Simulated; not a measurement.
# Mo2N: the cost of one run

Program: an electronic-structure code. Level of theory: DFT PBE+D3(BJ), scalar-relativistic, plane waves, PAW. These are calculated values, not measurements.

2 further runs of the same task are left out: 2 set aside as unsound or not needed.

### 1 The system as given

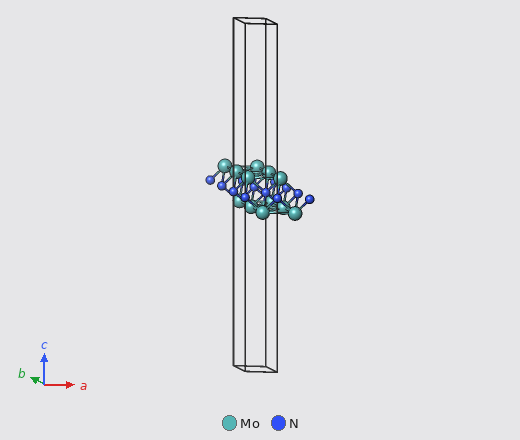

Start, viewed slightly off an axis; molybdenum teal, nitrogen blue. 2×3×1 cells are drawn. Atoms on the faces are drawn again on the opposite ones.

Structure file:

```cif
data_structure
_symmetry_space_group_name_H-M 'P-3m1'
_symmetry_Int_Tables_number 164
_cell_length_a 2.7717
_cell_length_b 2.7717
_cell_length_c 30.0000
_cell_angle_alpha 90.000
_cell_angle_beta 90.000
_cell_angle_gamma 120.000
_cell_volume 199.59
loop_
_atom_site_label
_atom_site_type_symbol
_atom_site_symmetry_multiplicity
_atom_site_Wyckoff_symbol
_atom_site_fract_x
_atom_site_fract_y
_atom_site_fract_z
_atom_site_occupancy
Mo1 Mo 2 d 0.33333 0.66667 0.54701 1
N1 N 1 b 0.00000 0.00000 0.50000 1
```

This sheet was relaxed beforehand with the same method; its gap on the mesh is none (metal).

### 3 The grid

Atoms count from 1 in the order of the input.

The upper layer of a bilayer is slid over the lower one; relaxed at each slide: the heights of all atoms; the origin of the map has Mo5 above Mo1.

- slide of the upper layer along the first cell vector, from Mo5 above Mo1: 6 values from 0.000 to 0.833, periodic
- slide of the upper layer along the second cell vector, from Mo5 above Mo1: 6 values from 0.000 to 0.833, periodic

Relaxed at each point: the heights of all atoms. Points are written as (first, second).

The two vectors of the plane (Å): (2.772, 0.000, 0.000); (-1.386, 2.400, 0.000).

(The set-up runs are not shown.)

### 4 Point (0/6, 0/6) of the map's two axes

File input.yaml:

```yaml
crystal:
  lattice:
    - [2.7716718394, 0.0, 0.0]
    - [-1.3858359197, 2.4003382239, 0.0]
    - [0.0, 0.0, 23.141746804]
  atoms:
    - { symbol: Mo, position: [0.3333333333, 0.6666666667, 0.3163492136] }
    - { symbol: Mo, position: [0.6666666667, 0.3333333333, 0.1944537739] }
    - { symbol: "N", position: [0.0, 0.0, 0.2554014937] }
    - { symbol: Mo, position: [0.6666666667, 0.3333333333, 0.6154136472] }
    - { symbol: Mo, position: [0.3333333333, 0.6666666667, 0.4935182075] }
    - { symbol: "N", position: [1.0, 1.0, 0.5544659274] }
basis:
  ecutwfc: 420
kpoints:
  mp_grid: { grid: [12, 12, 1] }
hamiltonian:
  xc: pbe
  pseudopotentials: { kind: paw, paw: { folder: soft_1 } }
  dispersion: d3bj
scf:
  occupations: { method: gaussian, width: 0.1 }
output:
  forces: true
  eigenvalues: true
relax:
  adjacent_minimum: "off"
  f_tol: 0.003
  max_steps: 20
  constraints: [{ site: 1 }, { sites: [0, 2, 3, 4, 5], fix: xy }]
efield:
  axis: 3
  dipole_correction: true
  ramp_width: 0.04
```

Started as:

```console
dft run input.yaml --threads 1 --pin off --max-ram 3072MiB --backend cpu --events-out ev --progress --plain --runs-dir out
```

What time and memory should one allow on 1 thread of Arm Neoverse N1, shared host?

About 4.8 min, with a peak of 0.39 GiB.
